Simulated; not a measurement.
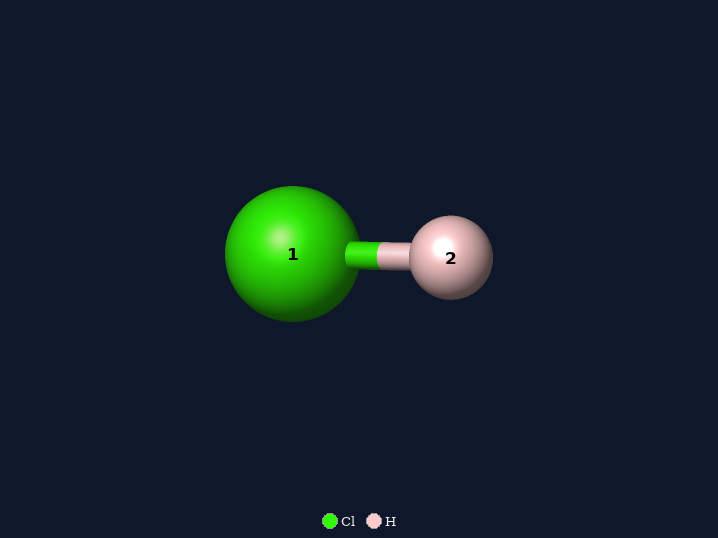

Numbered structure. The geometry was computed by an optimisation with PBE0-D4/def2-TZVP. No frequency run is at hand to confirm it as a minimum.

Which atoms are bonded, and how long are the bonds?

| bond | length (Å) |
| --- | --- |
| Cl1–H2 | 1.279 |

The PBE0-D4/def2-TZVP relaxation behind this (2 atoms in its input) took 0.5 s (wall time) on 2 threads (processor not recorded). The program was a development build.
